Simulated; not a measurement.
# Frequency calculation, with input and output: C3H5Cl3

The run: frequency calculation of C3H5Cl3 (1,2,3-trichloropropane). Method and program: HF/STO-3G, RHF.

The geometry was optimised with HF/STO-3G. Figures and captions count atoms from 1; the log counts them from 0 in places.

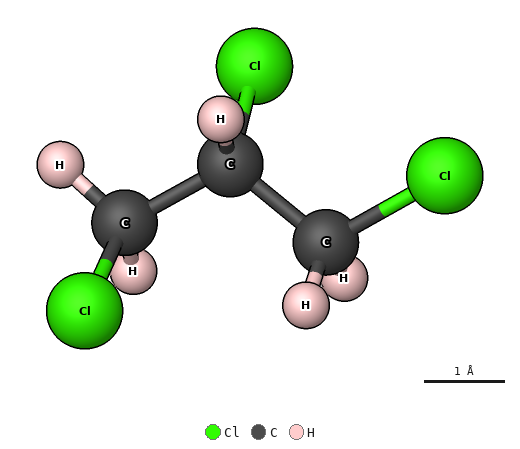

Fig. 1: The structure as given in the input (ball-and-stick view, seen at a tilt).

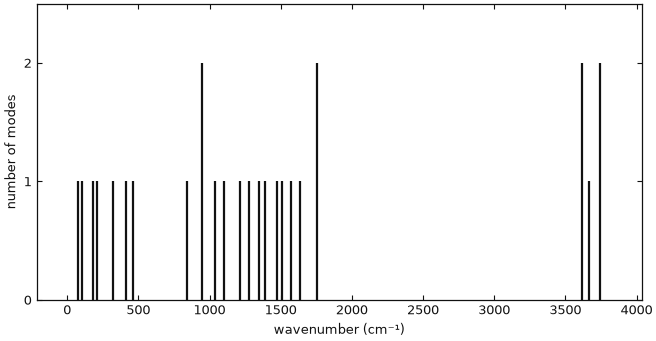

Fig. 2: Harmonic vibrational wavenumbers from the force constants; neighbouring modes closer than 17 cm⁻¹ are counted in one stick. 27 modes from 78 to 3747 cm⁻¹, none imaginary.

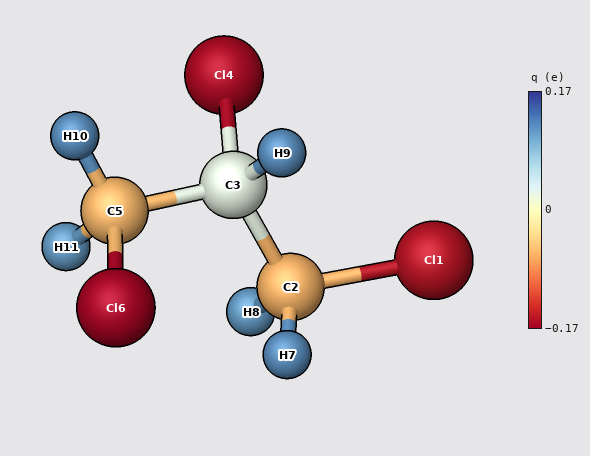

Fig. 3: Mulliken charges, as the colour of each atom (ball-and-stick view, seen at a tilt; atoms are numbered from 1 in the order of the input). By element: Cl −0.16 to −0.15, C −0.06 to +0.02 and H +0.11 to +0.12 e.

The input that produced these results follows, with the program's output.

**Input**
```yaml
crystal:
  periodic: [false, false, false]
  atoms:
    - symbol: Cl
      position_ang: [-2.741718, -0.697806, -0.044189]
    - symbol: C
      position_ang: [-1.176702, 0.095782, -0.476486]
    - symbol: C
      position_ang: [-0.004269, -0.459259, 0.367867]
    - symbol: Cl
      position_ang: [0.324379, -2.196002, -0.063362]
    - symbol: C
      position_ang: [1.309305, 0.330788, 0.132533]
    - symbol: Cl
      position_ang: [1.149390, 2.036807, 0.722975]
    - symbol: H
      position_ang: [-1.284543, 1.164162, -0.283499]
    - symbol: H
      position_ang: [-0.999734, -0.066630, -1.540119]
    - symbol: H
      position_ang: [-0.264784, -0.441319, 1.428776]
    - symbol: H
      position_ang: [2.128023, -0.132504, 0.683751]
    - symbol: H
      position_ang: [1.560653, 0.366000, -0.928227]
basis:
  gaussian:
    orbitals: STO-3G
hamiltonian:
  xc: hf
phonons:
  temperatures:
    t_min: 298.15
    t_max: 298.15
    t_step: 1
```

Launched with:
```bash
dft run molecule.yaml --threads 1 --pin off --max-ram 3480MiB --events-out events.jsonl --progress --plain --runs-dir runs
```

**The program's output**
```
Functional definition: HF
  name "HF"
  exchange = exact_x
  correlation = 0
654 factors; integrals over basis functions are off by at most 9.3e-6 eV
mean field evaluation 1: about -40237.3485 eV, gradient 3.3e1 eV
mean field evaluation 2: about -40237.5754 eV, gradient 3.3e1 eV
mean field evaluation 4: about -40242.2970 eV, gradient 1.9e0 eV
mean field evaluation 8: about -40242.3151 eV, gradient 2.7e-5 eV
mean field -40242.31510574 eV, -1478.8778029151 hartree, gradient 5.8e-5 eV, S^2 0.000000; 0 other end points of the search recorded, 0 dependent functions left out
the calculation of the forces begins
reference -40242.31510574 eV, -1478.8778029151 hartree; 37, 37 occupied and 10, 10 virtual orbitals, 654 factors
these checks for a lower state are left out or cut short: stability, starts, cluster_reference, orbital_swaps, neighbouring_geometries, increment
654 factors; integrals over basis functions are off by at most 9.3e-6 eV
mean field evaluation 16: about -40242.3150 eV, gradient 1.3e-6 eV
mean field -40242.31502515 eV, -1478.8777999534 hartree, gradient 1.3e-6 eV, S^2 0.000000; 0 other end points of the search recorded, 0 dependent functions left out
[... from here on the field's lines of each further geometry are left out, up to the last ...]
the calculation of the forces begins
reference -40242.31496866 eV, -1478.8777978776 hartree; 37, 37 occupied and 10, 10 virtual orbitals, 654 factors
these checks for a lower state are left out or cut short: stability, starts, cluster_reference, orbital_swaps, neighbouring_geometries, increment
654 factors; integrals over basis functions are off by at most 9.3e-6 eV
mean field -40242.31496652 eV, -1478.8777977989 hartree, gradient 1.3e-6 eV, S^2 0.000000; 0 other end points of the search recorded, 0 dependent functions left out
the calculation of the forces begins
reference -40242.31496652 eV, -1478.8777977989 hartree; 37, 37 occupied and 10, 10 virtual orbitals, 654 factors
Total energy: -40242.31510574 eV, -1478.8778029151 hartree
Atom 0 at    -2.741718    -0.697806    -0.044189 Å, force     0.000423     0.000257     0.000027 eV/Å
Atom 1 at    -1.176702     0.095782    -0.476486 Å, force    -0.000470     0.000009    -0.000238 eV/Å
Atom 2 at    -0.004269    -0.459259     0.367867 Å, force    -0.000133     0.000067    -0.000411 eV/Å
Atom 3 at     0.324379    -2.196002    -0.063362 Å, force     0.000253     0.000006     0.000018 eV/Å
Atom 4 at     1.309305     0.330788     0.132533 Å, force     0.000590    -0.000240    -0.000007 eV/Å
Atom 5 at     1.149390     2.036807     0.722975 Å, force     0.000028     0.000076    -0.000263 eV/Å
Atom 6 at    -1.284543     1.164162    -0.283499 Å, force    -0.000299     0.000086     0.000033 eV/Å
Atom 7 at    -0.999734    -0.066630    -1.540119 Å, force    -0.000139     0.000006     0.000298 eV/Å
Atom 8 at    -0.264784    -0.441319     1.428776 Å, force    -0.000033    -0.000289     0.000009 eV/Å
Atom 9 at     2.128023    -0.132504     0.683751 Å, force    -0.000219     0.000153    -0.000103 eV/Å
Atom 10 at     1.560653     0.366000    -0.928227 Å, force     0.000001    -0.000130     0.000638 eV/Å
Dipole moment:     0.357581     0.213481    -0.149578 e Å
Vibrations: 78.50 106.12 184.58 208.19 325.02 416.16 459.39 842.60 939.30 955.02 1038.82 1104.53 1213.32 1276.85 1347.37 1389.98 1474.10 1511.52 1571.31 1632.65 1751.47 1760.56 3616.19 3620.39 3667.02 3742.06 3746.75 cm⁻¹, zero-point energy 2.478429 eV
```

**Summary**

```json
{"quantity": "outcome", "value": "converged"}
{"quantity": "total energy", "value": "−1478.877803 hartree"}
{"quantity": "basis functions", "value": "47"}
{"quantity": "largest force", "value": "0.001 eV/Å"}
{"quantity": "zero-point energy", "value": "0.091081 hartree"}
{"quantity": "dipole moment", "value": "2.13 D"}
{"quantity": "wavenumbers, lowest and highest", "value": "78 and 3747 cm⁻¹"}
{"quantity": "hardware", "value": "1 thread of Arm Neoverse V2, 24 GiB of memory available, shared host"}
{"quantity": "wall time", "value": "57 s"}
{"quantity": "peak memory", "value": "0.11 GiB"}
```
